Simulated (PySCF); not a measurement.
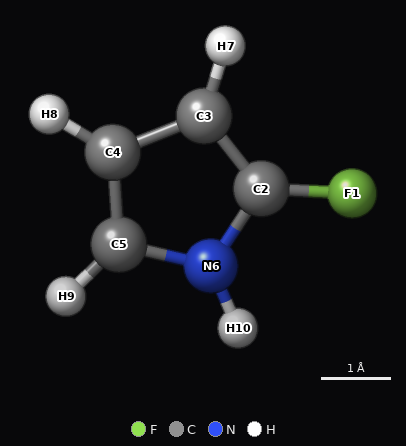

The structure as given in the input (ball-and-stick view, seen at an oblique angle; atoms are numbered from 1 in the order of the input). Bond lengths as drawn: C–C 1.37 to 1.43 Å, C–F 1.32 Å, C–H 1.09 Å, C–N 1.36 to 1.38 Å and H–N 1.01 Å.

**What a change does: NMR shielding calculation on C$_{4}$H$_{4}$FN**

System: C$_{4}$H$_{4}$FN, SMILES Fc1ccc[nH]1.
Method of run A: GIAO PBE0/STO-3G NMR shielding, non-relativistic, gas phase (PySCF 2.14.0).

The geometry comes from this level: PBE0-D3(BJ)/def2-SVP. Text and figures count atoms from 1; the logs count them from 0 in places.

## Input file, run A
```
{"job": {"kind": "nmr", "xc": "PBE0", "basis": "STO-3G", "pop": true}, "charge": 0, "multiplicity": 1}
F      2.287607     0.092154    -0.124568
C      0.971729     0.156125    -0.029489
C      0.131816     1.232537     0.088652
C     -1.185698     0.685056     0.144719
C     -1.082916    -0.683630     0.060253
N      0.252681    -0.995761    -0.046169
H      0.429037     2.277030     0.129018
H     -2.112725     1.247220     0.237364
H     -1.843031    -1.460330     0.067409
H      0.652800    -1.920383    -0.122774
```

The first line tells a small driver script what to run in PySCF; the rest is the geometry in Å.

Hardware: 1 CPU thread, shared host.

## Output (run A)
```
coarse grid: 8976 points
cycle   1  E = -305.0115874367  dE =  1.377e+00  |g| = 4.215e-01  |ddm| = 4.582e+00
cycle   2  E = -305.0026413505  dE =  8.946e-03  |g| = 4.815e-01  |ddm| = 1.164e+00
cycle   3  E = -305.0707262137  dE = -6.808e-02  |g| = 7.560e-02  |ddm| = 6.645e-01
cycle   4  E = -305.0724409084  dE = -1.715e-03  |g| = 2.526e-02  |ddm| = 1.346e-01
cycle   5  E = -305.0726329654  dE = -1.921e-04  |g| = 5.852e-03  |ddm| = 3.920e-02
cycle   6  E = -305.0726435146  dE = -1.055e-05  |g| = 2.467e-03  |ddm| = 1.192e-02
cycle   7  E = -305.0726455407  dE = -2.026e-06  |g| = 1.936e-04  |ddm| = 3.616e-03
final grid: 88920 points
cycle   8  E = -305.0442159800  dE = -6.658e-06  |g| = 3.120e-03  |ddm| = 1.182e-02
cycle   9  E = -305.0442160909  dE = -1.109e-07  |g| = 3.178e-03  |ddm| = 8.624e-03
cycle  10  E = -305.0442191568  dE = -3.066e-06  |g| = 3.710e-04  |ddm| = 4.506e-03
cycle  11  E = -305.0442191961  dE = -3.926e-08  |g| = 1.432e-04  |ddm| = 6.626e-04
cycle  12  E = -305.0442192026  dE = -6.539e-09  |g| = 2.369e-05  |ddm| = 2.028e-04
cycle  13  E = -305.0442192028  dE = -1.304e-10  |g| = 9.306e-06  |ddm| = 3.436e-05
converged SCF energy = -305.0442192028

GIAO shielding tensors (ppm)
atom      isotropic    diamagn.    paramagn.     s11        s22        s33       span
  0 F      364.176     452.136     -87.961    285.937    312.962    493.628    207.691
  1 C      119.701     260.174    -140.473     87.841    123.704    147.559     59.717
  2 C      150.345     257.141    -106.795    103.885    135.421    211.730    107.845
  3 C      137.231     256.290    -119.058     79.189    124.589    207.916    128.727
  4 C      138.357     256.717    -118.360     87.491    139.457    188.123    100.631
  5 N      215.461     316.198    -100.738    172.921    222.122    251.340     78.419
  6 H       27.815      30.739      -2.924     24.150     27.350     31.946      7.796
  7 H       27.306      30.370      -3.063     24.199     27.229     30.491      6.291
  8 H       27.425      30.662      -3.237     23.715     26.839     31.719      8.004
  9 H       26.546      30.073      -3.528     19.952     24.079     35.607     15.655
```

Run B used a changed input.

## The two runs side by side

```csv
quantity,run A,run B
outcome,converged,converged
total energy (hartree),−305.044219,−308.841103
HOMO (eV),−3.53,−6.01
LUMO (eV),4.41,1.29
dipole moment (D),1.88,1.91
shielding of F1 (ppm),364.2,341.7
shielding of C2 (ppm),119.7,51.0
shielding of C3 (ppm),150.3,109.4
shielding of C4 (ppm),137.2,87.7
shielding of C5 (ppm),138.4,91.2
shielding of N6 (ppm),215.5,127.8
shielding of H8 (ppm),27.3,25.4
SCF iterations,13,14
basis functions,34,104
wall time (shared host),2.6 s,6.2 s
```

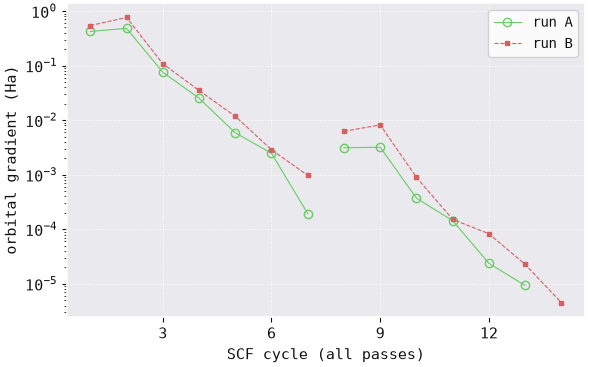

Convergence of the two runs: orbital gradient against the SCF cycle. A break in a curve parts two SCF passes (coarse and final grid). Run A takes 13 cycles in all, and run B takes 14.

Which change of the input explains these differences?

The change (lines with − go, lines with + come):
```diff
-"basis": "STO-3G"
+"basis": "def2-SVP"
```

The total energy of run B is 2382.6 kcal/mol lower, which measures the change of settings and not a stability. The HOMO goes from −3.53 to −6.01 eV. The LUMO goes from 4.41 to 1.29 eV. Of all shieldings, the largest change is that of N6, by −87.6 ppm. The SCF takes 14 iterations against 13. The basis functions go from 34 to 104.

## Output (run B)
```
coarse grid: 8976 points
cycle   1  E = -308.7373430272  dE =  1.135e+00  |g| = 5.418e-01  |ddm| = 3.579e+00
cycle   2  E = -308.6717439349  dE =  6.560e-02  |g| = 7.617e-01  |ddm| = 1.211e+00
cycle   3  E = -308.8000471890  dE = -1.283e-01  |g| = 1.082e-01  |ddm| = 7.802e-01
cycle   4  E = -308.8026315496  dE = -2.584e-03  |g| = 3.498e-02  |ddm| = 1.330e-01
cycle   5  E = -308.8028651899  dE = -2.336e-04  |g| = 1.175e-02  |ddm| = 3.809e-02
cycle   6  E = -308.8028963176  dE = -3.113e-05  |g| = 2.859e-03  |ddm| = 1.340e-02
cycle   7  E = -308.8028980837  dE = -1.766e-06  |g| = 9.722e-04  |ddm| = 3.521e-03
final grid: 88920 points
cycle   8  E = -308.8410939737  dE = -1.954e-05  |g| = 6.247e-03  |ddm| = 2.137e-02
cycle   9  E = -308.8410891020  dE =  4.872e-06  |g| = 8.161e-03  |ddm| = 1.224e-02
cycle  10  E = -308.8411032356  dE = -1.413e-05  |g| = 8.906e-04  |ddm| = 6.923e-03
cycle  11  E = -308.8411033876  dE = -1.520e-07  |g| = 1.515e-04  |ddm| = 9.122e-04
cycle  12  E = -308.8411033907  dE = -3.133e-09  |g| = 8.248e-05  |ddm| = 1.948e-04
cycle  13  E = -308.8411033924  dE = -1.661e-09  |g| = 2.261e-05  |ddm| = 1.058e-04
cycle  14  E = -308.8411033925  dE = -1.270e-10  |g| = 4.496e-06  |ddm| = 2.507e-05
converged SCF energy = -308.8411033925

GIAO shielding tensors (ppm)
atom      isotropic    diamagn.    paramagn.     s11        s22        s33       span
  0 F      341.741     468.385    -126.644    269.847    339.137    416.239    146.392
  1 C       50.975     252.938    -201.962     -4.746     71.020     86.653     91.399
  2 C      109.407     253.379    -143.972     64.058     87.449    176.714    112.657
  3 C       87.740     251.723    -163.983     13.286     74.944    174.989    161.703
  4 C       91.193     253.377    -162.184     17.543     98.919    157.118    139.575
  5 N      127.815     323.196    -195.381     66.837    132.110    184.498    117.661
  6 H       26.043      31.287      -5.244     22.965     26.316     28.848      5.882
  7 H       25.442      30.512      -5.070     22.957     25.918     27.451      4.494
  8 H       25.580      30.575      -4.995     22.278     26.053     28.408      6.130
  9 H       24.779      30.660      -5.881     19.342     24.021     30.974     11.632
```
